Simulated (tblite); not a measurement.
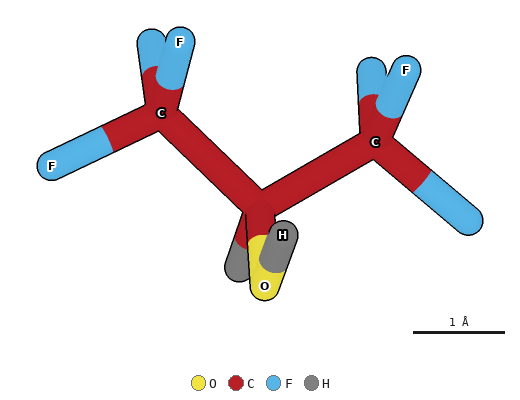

Fig. 1: The starting structure (stick view, seen at a tilt). Bond lengths as drawn: C–C 1.50 to 1.52 Å, C–F 1.34 to 1.37 Å, C–H 1.11 Å, C–O 1.45 Å and H–O 0.98 Å.

# Run report: C₃H₂F₆O, geometry relaxation

- system: C₃H₂F₆O ((CF3)2CHOH (HFIP))
- method: GFN2-xTB geometry optimisation, gas phase (tblite 0.8.0)

Input:
```
{"job": {"xc": "GFN2-xTB", "basis": "xTB", "kind": "relax"}, "charge": 0, "multiplicity": 1}
O     -0.049700    -1.340700    -1.168300
C     -0.131700    -0.587000     0.070100
C     -1.152500     0.507500     0.033900
F     -0.891900     1.410300    -0.956700
F     -1.260200     1.181500     1.202500
F     -2.394200    -0.000600    -0.233200
C      1.192800     0.066200     0.424200
F      2.176500    -0.863300     0.543600
F      1.153600     0.721600     1.602700
F      1.579500     0.930400    -0.525800
H      0.178300    -0.711200    -1.879100
H     -0.399300    -1.315400     0.860200
```

The first line tells a small driver script what to run in tblite; the rest is the geometry in Å.

Launch command:
```bash
OMP_NUM_THREADS=1 python <driver script> task.json out
```

The program's output:
```
step      E/eV     max force
  0   -1085.64963    2.239
  1   -1085.81468    0.736
  2   -1085.82865    0.340
  3   -1085.83707    0.256
  4   -1085.84152    0.148
  5   -1085.84492    0.158
  6   -1085.84869    0.188
  7   -1085.85116    0.124
  8   -1085.85269    0.105
  9   -1085.85389    0.100
 10   -1085.85532    0.165
 11   -1085.85709    0.170
 12   -1085.85906    0.131
 13   -1085.86067    0.093
 14   -1085.86149    0.059
 15   -1085.86180    0.038
 16   -1085.86180    0.038
 17   -1085.86188    0.028
 18   -1085.86202    0.028
 19   -1085.86206    0.024
 20   -1085.86211    0.018
 21   -1085.86214    0.017
 22   -1085.86217    0.016
 23   -1085.86220    0.015
 24   -1085.86223    0.015
 25   -1085.86226    0.018
 26   -1085.86230    0.021
 27   -1085.86234    0.019
 28   -1085.86239    0.023
 29   -1085.86246    0.030
 30   -1085.86253    0.029
 31   -1085.86261    0.024
 32   -1085.86267    0.018
 33   -1085.86272    0.025
 34   -1085.86276    0.026
 35   -1085.86280    0.016
 36   -1085.86283    0.014
 37   -1085.86284    0.012
 38   -1085.86285    0.010
 39   -1085.86286    0.009
 40   -1085.86288    0.009
 41   -1085.86289    0.008
 42   -1085.86290    0.005
 43   -1085.86290    0.004
 44   -1085.86290    0.004
 45   -1085.86290    0.004
 46   -1085.86291    0.005
 47   -1085.86291    0.005
 48   -1085.86291    0.002
```

Trajectory as extended XYZ (Å, eV, eV/Å), 12 frames, from step=0 to step=48:
```
12
Properties=species:S:1:pos:R:3:forces:R:3 step=0 energy=-1085.64963
O    -0.0497   -1.3407   -1.1683   -0.0260   1.6660   1.4960
C    -0.1317   -0.5870    0.0701    0.3290  -1.7750  -0.9240
C    -1.1525    0.5075    0.0339   -1.8320   0.9520  -0.4700
F    -0.8919    1.4103   -0.9567   -0.2910  -0.6110   0.8100
F    -1.2602    1.1815    1.2025    0.0530  -0.4310  -0.9190
F    -2.3942   -0.0006   -0.2332    0.9230   0.4990   0.2010
C     1.1928    0.0662    0.4242    1.2810  -0.1880   0.4170
F     2.1765   -0.8633    0.5436   -0.5290   0.5880  -0.1240
F     1.1536    0.7216    1.6027    0.0660  -0.2980  -0.6470
F     1.5795    0.9304   -0.5258    0.0400  -0.2310   0.3300
H     0.1783   -0.7112   -1.8791   -0.0810  -0.3510   0.0950
H    -0.3993   -1.3154    0.8602    0.0670   0.1820  -0.2660
12
Properties=species:S:1:pos:R:3:forces:R:3 step=4 energy=-1085.84152
O    -0.0519   -1.2953   -1.1274   -0.0160  -0.1200  -0.0850
C    -0.1246   -0.6021    0.0628   -0.0100   0.0100   0.0480
C    -1.1868    0.5106    0.0214   -0.0990   0.0770   0.0200
F    -0.9101    1.4001   -0.9374   -0.0890   0.0210  -0.0930
F    -1.2656    1.1730    1.1729   -0.1090   0.0510   0.0610
F    -2.3939    0.0143   -0.2342   -0.1020  -0.0350  -0.0530
C     1.2185    0.0533    0.4308    0.1070   0.0500   0.0120
F     2.1836   -0.8553    0.5401    0.0840  -0.0490  -0.0220
F     1.1608    0.7134    1.5847    0.0950   0.0050   0.0780
F     1.5924    0.9235   -0.5151    0.1250  -0.0430  -0.0100
H     0.1762   -0.7198   -1.8731    0.0120   0.0660   0.0330
H    -0.3973   -1.3163    0.8485    0.0030  -0.0330   0.0120
12
Properties=species:S:1:pos:R:3:forces:R:3 step=8 energy=-1085.85269
O    -0.0551   -1.2939   -1.1243    0.0090   0.0600   0.0130
C    -0.1247   -0.5959    0.0677    0.0030   0.0190  -0.0210
C    -1.2065    0.5148    0.0199    0.0400  -0.0170  -0.0010
F    -0.9368    1.4008   -0.9467   -0.0270  -0.0180   0.0050
F    -1.2926    1.1803    1.1707   -0.0700   0.0020  -0.0310
F    -2.4133    0.0131   -0.2436    0.0850  -0.0530   0.0330
C     1.2371    0.0514    0.4338   -0.0450  -0.0160  -0.0130
F     2.2019   -0.8628    0.5359   -0.0980  -0.0280   0.0110
F     1.1856    0.7099    1.5908    0.0690  -0.0290  -0.0180
F     1.6235    0.9143   -0.5133    0.0120  -0.0080   0.0070
H     0.1773   -0.7116   -1.8635    0.0070   0.0190  -0.0060
H    -0.3953   -1.3210    0.8465    0.0150   0.0680   0.0210
12
Properties=species:S:1:pos:R:3:forces:R:3 step=13 energy=-1085.86067
O    -0.0548   -1.2731   -1.1213    0.0050   0.0130   0.0040
C    -0.1218   -0.5758    0.0721    0.0050   0.0030   0.0070
C    -1.2144    0.5159    0.0189   -0.0730   0.0250  -0.0070
F    -0.9668    1.3976   -0.9561    0.0190   0.0150  -0.0020
F    -1.3386    1.1903    1.1600    0.0770   0.0190   0.0200
F    -2.4040   -0.0237   -0.2423   -0.0340  -0.0790  -0.0360
C     1.2451    0.0483    0.4328    0.0680   0.0060   0.0350
F     2.1799   -0.8957    0.5331    0.0120  -0.0730  -0.0440
F     1.2295    0.7005    1.5931   -0.0610   0.0530   0.0210
F     1.6529    0.9032   -0.5116   -0.0080  -0.0040  -0.0180
H     0.1823   -0.6921   -1.8603    0.0010   0.0210   0.0060
H    -0.3882   -1.2960    0.8557   -0.0110   0.0000   0.0150
12
Properties=species:S:1:pos:R:3:forces:R:3 step=17 energy=-1085.86188
O    -0.0543   -1.2681   -1.1199    0.0080  -0.0060  -0.0050
C    -0.1210   -0.5714    0.0739   -0.0070  -0.0120  -0.0040
C    -1.2187    0.5163    0.0182    0.0000   0.0000   0.0010
F    -0.9708    1.3979   -0.9571   -0.0160   0.0000  -0.0040
F    -1.3409    1.1927    1.1584    0.0260   0.0050   0.0060
F    -2.4042   -0.0342   -0.2440    0.0070  -0.0090  -0.0100
C     1.2492    0.0477    0.4342   -0.0080  -0.0020   0.0060
F     2.1767   -0.9051    0.5301   -0.0030   0.0030  -0.0150
F     1.2327    0.7019    1.5938   -0.0120   0.0150   0.0000
F     1.6570    0.9009   -0.5119    0.0140  -0.0150   0.0010
H     0.1831   -0.6876   -1.8594   -0.0010   0.0220   0.0180
H    -0.3877   -1.2916    0.8578   -0.0090  -0.0010   0.0070
12
Properties=species:S:1:pos:R:3:forces:R:3 step=21 energy=-1085.86214
O    -0.0527   -1.2684   -1.1202    0.0050   0.0140   0.0030
C    -0.1216   -0.5726    0.0741    0.0030  -0.0040  -0.0080
C    -1.2183    0.5157    0.0179   -0.0030   0.0000  -0.0050
F    -0.9736    1.3979   -0.9578    0.0020  -0.0050  -0.0040
F    -1.3362    1.1927    1.1583    0.0000  -0.0040  -0.0020
F    -2.4033   -0.0356   -0.2446   -0.0010   0.0010   0.0140
C     1.2482    0.0473    0.4345    0.0050  -0.0040  -0.0010
F     2.1761   -0.9051    0.5288   -0.0030  -0.0050   0.0160
F     1.2304    0.7039    1.5929    0.0010  -0.0020  -0.0040
F     1.6589    0.8985   -0.5121   -0.0070   0.0030  -0.0100
H     0.1831   -0.6831   -1.8565    0.0000   0.0050   0.0020
H    -0.3897   -1.2919    0.8587   -0.0030   0.0020  -0.0040
12
Properties=species:S:1:pos:R:3:forces:R:3 step=26 energy=-1085.86230
O    -0.0500   -1.2660   -1.1218   -0.0030  -0.0020  -0.0110
C    -0.1213   -0.5731    0.0732   -0.0020   0.0070   0.0120
C    -1.2180    0.5151    0.0172    0.0040  -0.0050   0.0090
F    -0.9753    1.3954   -0.9605   -0.0070  -0.0060   0.0030
F    -1.3329    1.1922    1.1579    0.0010   0.0120  -0.0040
F    -2.4040   -0.0367   -0.2396   -0.0040   0.0010  -0.0010
C     1.2483    0.0463    0.4346   -0.0090   0.0030   0.0040
F     2.1750   -0.9067    0.5342    0.0010   0.0060  -0.0030
F     1.2295    0.7055    1.5912    0.0030   0.0090   0.0000
F     1.6580    0.8957   -0.5148    0.0080  -0.0170   0.0090
H     0.1838   -0.6766   -1.8551    0.0040   0.0010  -0.0140
H    -0.3919   -1.2917    0.8574    0.0040  -0.0100  -0.0050
12
Properties=species:S:1:pos:R:3:forces:R:3 step=30 energy=-1085.86253
O    -0.0463   -1.2605   -1.1274   -0.0080   0.0210   0.0180
C    -0.1217   -0.5741    0.0725    0.0040  -0.0050  -0.0020
C    -1.2184    0.5134    0.0190   -0.0100   0.0030  -0.0060
F    -0.9800    1.3887   -0.9643   -0.0030   0.0050   0.0010
F    -1.3278    1.1965    1.1567    0.0010   0.0040  -0.0060
F    -2.4060   -0.0385   -0.2302   -0.0020  -0.0020   0.0060
C     1.2468    0.0449    0.4372    0.0160  -0.0010  -0.0030
F     2.1732   -0.9076    0.5432   -0.0030  -0.0120   0.0070
F     1.2294    0.7119    1.5893   -0.0120   0.0010  -0.0050
F     1.6594    0.8861   -0.5176    0.0130   0.0180  -0.0070
H     0.1862   -0.6660   -1.8576    0.0000  -0.0090   0.0070
H    -0.3936   -1.2955    0.8531    0.0050  -0.0240  -0.0090
12
Properties=species:S:1:pos:R:3:forces:R:3 step=34 energy=-1085.86276
O    -0.0450   -1.2535   -1.1309   -0.0070  -0.0220  -0.0120
C    -0.1216   -0.5745    0.0724   -0.0010   0.0050  -0.0050
C    -1.2198    0.5124    0.0205    0.0070   0.0020   0.0050
F    -0.9855    1.3831   -0.9680   -0.0040  -0.0010  -0.0040
F    -1.3232    1.2021    1.1545   -0.0050   0.0030   0.0050
F    -2.4087   -0.0405   -0.2199    0.0040  -0.0010   0.0050
C     1.2475    0.0439    0.4387   -0.0090   0.0020  -0.0060
F     2.1709   -0.9106    0.5535   -0.0040   0.0040   0.0030
F     1.2272    0.7184    1.5862   -0.0020  -0.0020  -0.0030
F     1.6638    0.8794   -0.5205    0.0090  -0.0040   0.0100
H     0.1889   -0.6571   -1.8590    0.0010   0.0050   0.0090
H    -0.3935   -1.3039    0.8464    0.0110   0.0090  -0.0070
12
Properties=species:S:1:pos:R:3:forces:R:3 step=39 energy=-1085.86286
O    -0.0459   -1.2519   -1.1338   -0.0010   0.0070   0.0010
C    -0.1215   -0.5745    0.0707    0.0010  -0.0020  -0.0030
C    -1.2198    0.5122    0.0215   -0.0070   0.0030  -0.0020
F    -0.9890    1.3804   -0.9701    0.0000   0.0020  -0.0020
F    -1.3214    1.2048    1.1538    0.0040  -0.0020   0.0030
F    -2.4092   -0.0417   -0.2139   -0.0030  -0.0050   0.0010
C     1.2469    0.0434    0.4386    0.0080   0.0000   0.0010
F     2.1690   -0.9116    0.5590    0.0010  -0.0070   0.0020
F     1.2248    0.7208    1.5843   -0.0080  -0.0010   0.0030
F     1.6682    0.8758   -0.5205    0.0030   0.0040  -0.0050
H     0.1905   -0.6526   -1.8586    0.0010  -0.0040  -0.0070
H    -0.3913   -1.3057    0.8430    0.0000   0.0030   0.0080
12
Properties=species:S:1:pos:R:3:forces:R:3 step=43 energy=-1085.86290
O    -0.0468   -1.2507   -1.1351    0.0020  -0.0020   0.0000
C    -0.1212   -0.5741    0.0698    0.0000   0.0020   0.0000
C    -1.2203    0.5121    0.0216    0.0010   0.0010   0.0010
F    -0.9907    1.3799   -0.9707   -0.0040   0.0010   0.0000
F    -1.3203    1.2052    1.1538    0.0010   0.0000   0.0010
F    -2.4097   -0.0428   -0.2116    0.0010   0.0000  -0.0010
C     1.2474    0.0433    0.4384    0.0000   0.0000   0.0000
F     2.1683   -0.9126    0.5611    0.0000   0.0000   0.0010
F     1.2225    0.7210    1.5840    0.0020   0.0000   0.0000
F     1.6708    0.8750   -0.5205    0.0010   0.0000   0.0020
H     0.1912   -0.6521   -1.8600   -0.0010  -0.0020  -0.0010
H    -0.3899   -1.3049    0.8431   -0.0020   0.0010  -0.0020
12
Properties=species:S:1:pos:R:3:forces:R:3 step=48 energy=-1085.86291
O    -0.0461   -1.2509   -1.1354    0.0000   0.0000   0.0000
C    -0.1210   -0.5736    0.0692    0.0000  -0.0010  -0.0010
C    -1.2204    0.5123    0.0216    0.0000  -0.0010  -0.0020
F    -0.9928    1.3804   -0.9709    0.0010   0.0020   0.0010
F    -1.3196    1.2050    1.1542   -0.0010  -0.0010  -0.0020
F    -2.4097   -0.0433   -0.2108   -0.0010   0.0000   0.0020
C     1.2476    0.0433    0.4385    0.0010   0.0010   0.0010
F     2.1681   -0.9130    0.5623   -0.0010   0.0000  -0.0010
F     1.2226    0.7213    1.5840    0.0000   0.0010   0.0020
F     1.6721    0.8747   -0.5201    0.0000   0.0000  -0.0010
H     0.1908   -0.6527   -1.8610   -0.0010   0.0000   0.0010
H    -0.3905   -1.3043    0.8423    0.0000   0.0000   0.0000
```

Key numbers:

```tsv
quantity	value
outcome	converged
total energy	−1085.8629 eV
hardware	1 CPU thread, shared host
peak memory	0.18 GiB
```

Time and hardware: the GFN2-xTB geometry optimisation behind this (12 atoms in its input) took 0.21 s of wall time on one thread of Arm Neoverse V2. The machine was shared, so the time is rough.
